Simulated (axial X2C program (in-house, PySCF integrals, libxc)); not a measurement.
# TeGe⁺: properties at the nuclei

Wanted for TeGe⁺: properties at the nuclei, at the two-component level.

Program: an in-house X2C program for linear molecules on PySCF integrals. Level of theory: two-component X2C with atomic mean-field terms, Te dyall-cv3z, Ge dyall-cv3z. These are calculated values, not measurements.

## 1. Input

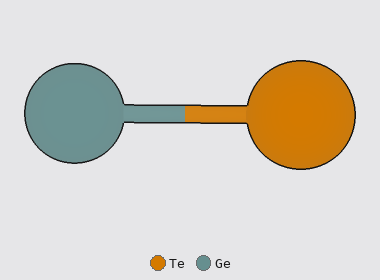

The two atoms at 2.390 Å (tellurium orange, germanium teal).

task.json

```json
{"zs": [52, 32], "q": 1, "bas": ["dyall-cv3z", "dyall-cv3z"], "r0": 2.39, "levels": ["PBE0", "HF", "PBE", "TPSSh", "BP86"], "nst": 3}
```

Keys: zs atomic numbers; q charge; bas basis sets; r0 starting distance in Å; levels methods (HF also brings MP2); nst determinants followed.

Launch:

```sh
$ python soeom.py task.json out
```

Nuclei are Gaussian, cores are contracted, and the Gaunt term is on.

## 2. Expectation values, lowest determinant

R = 2.492 Å. State: Ω = 3/2 (excess of +ω over −ω: ω = 3/2).

Output of the PBE0 run:

```text
two-component X2C + atomic mean field  PBE0
basis functions 232  fitting functions 1245  grid points 5801
iter        total energy     max residual
   1      -8888.285942328     3.94e-06
   2      -8888.285942328     6.86e-06
converged
one-electron -12920.33829424  Coulomb 3940.38394294  exact exchange -63.23133545  xc functional -193.68539709  nuclear repulsion 353.35107503  atomic mean-field constant -4.76593353
```

The highest occupied spinor is 68% Te p, 26% Ge p, 3% Ge d.

```
level  Eeff magnitude (GV/cm)  Ws magnitude Te (kHz)  A∥/gI Te (MHz)  qzz Te (a.u.)  A∥/gI Ge (MHz)  qzz Ge (a.u.)
 PBE0                   0.795                  0.262             384          -2.70            82.1          -4.19
   HF                    3.67                   1.18             332          -1.79             142          -4.75
  PBE                   0.555                  0.174             398          -3.20            84.1          -3.89
TPSSh                   0.697                  0.223             394          -2.81            85.1          -4.07
 BP86                   0.543                   0.17             418          -3.23              82          -3.88
```

Eeff is the effective electric field on the electron dipole moment in this Ω state and Ws the scalar–pseudoscalar constant (defined with the proton number Z and per Ω); A∥ is the parallel hyperfine constant, which follows by multiplying with the nuclear g factor gI = μI/(I μN); qzz is the electric field gradient, eQq0 = 234.96 MHz × Q/barn × qzz. The operators were transformed with the bare-nucleus X2C matrices.

## 3. Expectation values, a higher determinant

R = 2.492 Å. State: Ω = 1/2 (excess of +ω over −ω: ω = 1/2), 0.35 eV above the lowest in the PBE0 search for states (made at or near this distance, with looser thresholds).

Output of the PBE0 run:

```text
two-component X2C + atomic mean field  PBE0
basis functions 232  fitting functions 1245  grid points 5801
iter        total energy     max residual
   1      -8888.273073624     1.90e-05
   2      -8888.273073689     1.67e-05
   3      -8888.273073716     1.56e-05
   4      -8888.273073751     9.26e-06
   5      -8888.273073765     1.66e-06
   6      -8888.273073767     1.06e-06
converged
one-electron -12920.04757702  Coulomb 3940.09716011  exact exchange -63.22903464  xc functional -193.67876372  nuclear repulsion 353.35107503  atomic mean-field constant -4.76593353
```

The highest occupied spinor is 66% Te p, 29% Ge p, 3% Ge d.

```
level  Eeff magnitude (GV/cm)  Ws magnitude Te (kHz)  A∥/gI Te (MHz)  qzz Te (a.u.)  A∥/gI Ge (MHz)  qzz Ge (a.u.)
 PBE0                    3.83                   3.46            2440          -2.55             464          -3.64
   HF                    4.47                   1.66            1700          -2.89             563          -3.21
  PBE                    3.48                   3.02            2210          -2.38             574          -3.27
TPSSh                    3.34                   3.01            2370          -2.53             493          -3.54
 BP86                    3.58                    3.1            2140          -2.26             589          -3.22
```

## 4. Expectation values, a higher determinant

R = 2.492 Å. State: Ω = 1/2 (excess of +ω over −ω: 2 × ω = -1/2, ω = 3/2), 2.08 eV above the lowest in the PBE0 search for states (made at or near this distance, with looser thresholds).

Output of the PBE0 run:

```text
two-component X2C + atomic mean field  PBE0
basis functions 232  fitting functions 1245  grid points 5801
iter        total energy     max residual
   1      -8888.209524701     2.18e-05
   2      -8888.209524703     2.27e-05
   3      -8888.209524717     4.28e-06
   4      -8888.209524718     1.81e-06
converged
one-electron -12919.45417399  Coulomb 3939.61814797  exact exchange -63.24995648  xc functional -193.70868372  nuclear repulsion 353.35107503  atomic mean-field constant -4.76593353
```

The highest occupied spinor is 83% Ge p, 10% Te p, 6% Te d.

```
level  Eeff magnitude (GV/cm)  Ws magnitude Te (kHz)  A∥/gI Te (MHz)  qzz Te (a.u.)  A∥/gI Ge (MHz)  qzz Ge (a.u.)
 PBE0                    2.13                   1.47           -1750          -7.17           -1750          -0.77
   HF                   0.707                  0.662           -1440          -7.59           -1450          -0.75
  PBE                    2.31                   1.69           -1730          -6.90           -1860          -0.79
TPSSh                    1.78                   1.19           -1850          -7.40           -1720          -0.79
 BP86                    2.47                    1.8           -1550          -6.62           -1900          -0.73
```

## 5. Summary of results

```
                                        quantity                                                  value
                              lowest determinant                Ω = 3/2 (excess of +ω over −ω: ω = 3/2)
                    Eeff magnitude (GV/cm), PBE0                                                  0.795
                     Ws magnitude Te (kHz), PBE0                                                  0.262
                            A∥/gI Te (MHz), PBE0                                                    384
                             qzz Te (a.u.), PBE0                                                  -2.70
                              higher determinant                Ω = 1/2 (excess of +ω over −ω: ω = 1/2)
Eeff magnitude (GV/cm), PBE0, higher determinant                                                   3.83
 Ws magnitude Te (kHz), PBE0, higher determinant                                                   3.46
        A∥/gI Te (MHz), PBE0, higher determinant                                                   2440
         qzz Te (a.u.), PBE0, higher determinant                                                  -2.55
                              higher determinant  Ω = 1/2 (excess of +ω over −ω: 2 × ω = -1/2, ω = 3/2)
Eeff magnitude (GV/cm), PBE0, higher determinant                                                   2.13
 Ws magnitude Te (kHz), PBE0, higher determinant                                                   1.47
        A∥/gI Te (MHz), PBE0, higher determinant                                                  -1750
         qzz Te (a.u.), PBE0, higher determinant                                                  -7.17
```

In words: In the first state, the effective field runs from 0.543 to 3.67 GV/cm over the mean-field levels, so the levels don't agree on it. The expectation values come from single determinants, which for open shells can mix terms of unlike spin or miss the lowest Ω, so a determinant need not be a state. Eeff is the effective electric field on the electron dipole moment in this Ω state and Ws the scalar–pseudoscalar constant (defined with the proton number Z and per Ω); A∥ is the parallel hyperfine constant, which follows by multiplying with the nuclear g factor gI = μI/(I μN); qzz is the electric field gradient, eQq0 = 234.96 MHz × Q/barn × qzz. The operators were transformed with the bare-nucleus X2C matrices.

Time and hardware: 3 timed runs behind this (inputs of 2 atoms) needed 6.1 to 7 s of wall time each, on one thread of Arm Neoverse V1. The hosts were shared, so the times are rough.
